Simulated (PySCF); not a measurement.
## Electronic structure of CH₉BN₂Si (SMILES CBN[SiH2]N) in real space

The calculation's input:

```
{"job": {"kind": "uv", "xc": "CAM-B3LYP", "basis": "def2-SVPD", "nstates": 8, "ntriplets": 3}, "charge": 0, "multiplicity": 1}
C     -2.239087     0.075144    -0.317686
B     -1.287857    -0.151202     0.924465
N      0.100576    -0.155682     0.784773
Si     1.112482     0.044509    -0.618914
N      2.702352    -0.109112     0.035536
H     -2.879042    -0.793534    -0.468055
H     -2.908898     0.917422    -0.150024
H     -1.702842     0.253233    -1.245686
H     -1.746836    -0.325389     1.995372
H      0.629061    -0.347522     1.624022
H      0.977286    -1.061116    -1.568625
H      0.807069     1.339564    -1.247654
H      3.470050    -0.163275    -0.612472
H      2.965007     0.476486     0.812914
```

Command:

```sh
OMP_NUM_THREADS=1 python probes_run.py task.json out
```

Geometry: GFN2-xTB.

Computed with PySCF 2.14.0, CAM-B3LYP/def2-SVPD, SCF density, gas phase.

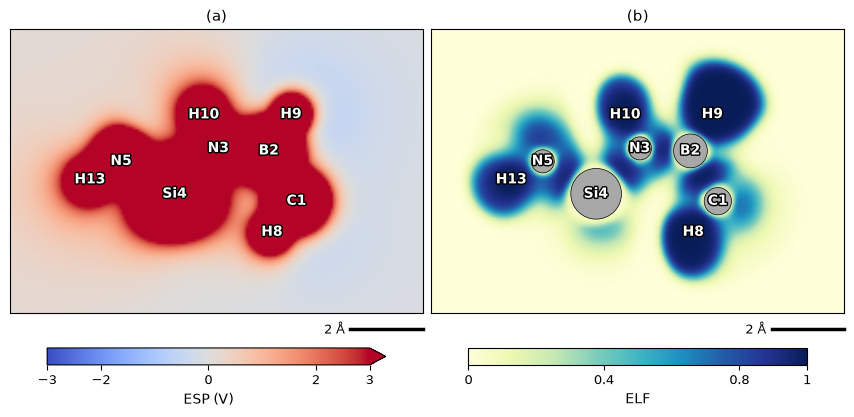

Figure 1. (a) electrostatic potential; (b) electron localisation function on the plane of atoms C1, B2 and H9. Grey discs cover the atomic cores in the ELF map.

**What does the map show?**

The section cuts through C, B, N, Si and H sites. B–N (1.40 Å): the ELF peaks at about 0.95 between the atoms, as expected for a short, strongly polar bond. C–B (1.58 Å): the ELF peaks at about 1 between the atoms (a covalent bond). Si–N (1.73 Å): the ELF peaks at about 0.90 between the atoms (a shared but strongly polarised pair). N–H (1.01 Å): the ELF climbs to about 1 towards the hydrogen, as it does in any bond to H: a covalent bond by its length. C–H (1.09 Å): the ELF climbs to about 1 towards the hydrogen: an ordinary covalent bond to hydrogen. In this plane, outside the dense part of the molecule, the potential is most negative (−0.5 V) near H9.

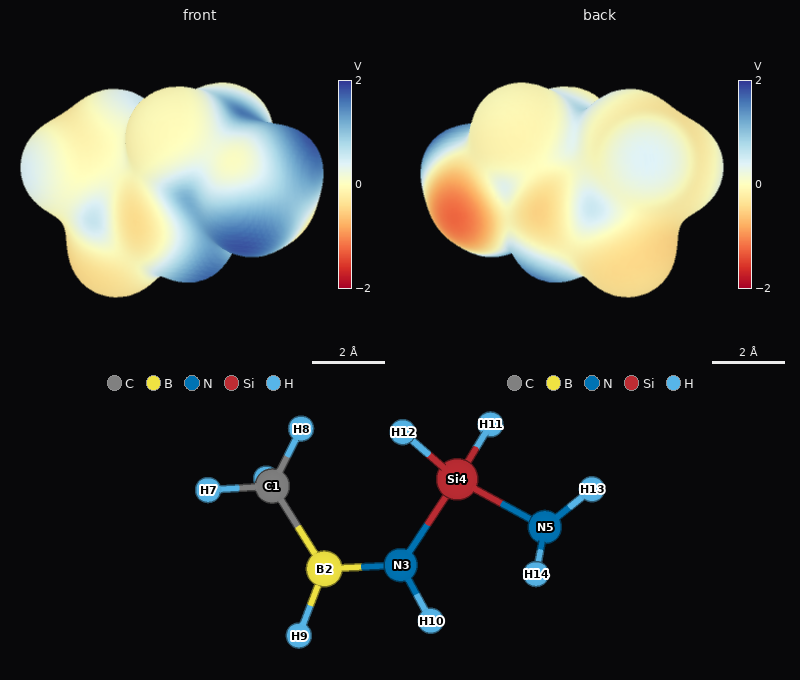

Figure 2. The molecular electrostatic potential painted on the density surface at 0.002 e/bohr³, seen from the front and from behind; red is negative and blue positive. The bare structure is drawn below in the same view.

**Where is the surface potential most negative and most positive?**

The most negative region (about −1.2 V) lies over N5, the most positive (about +1.8 V) over H13 and H14. N5 is a likely acceptor of a hydrogen bond.

Cost: the TDDFT CAM-B3LYP/def2-SVPD run behind this (14 atoms in its input) needed 31 s on one thread of Arm Neoverse V1, with a peak memory of 0.76 GiB. The host was shared with other jobs.
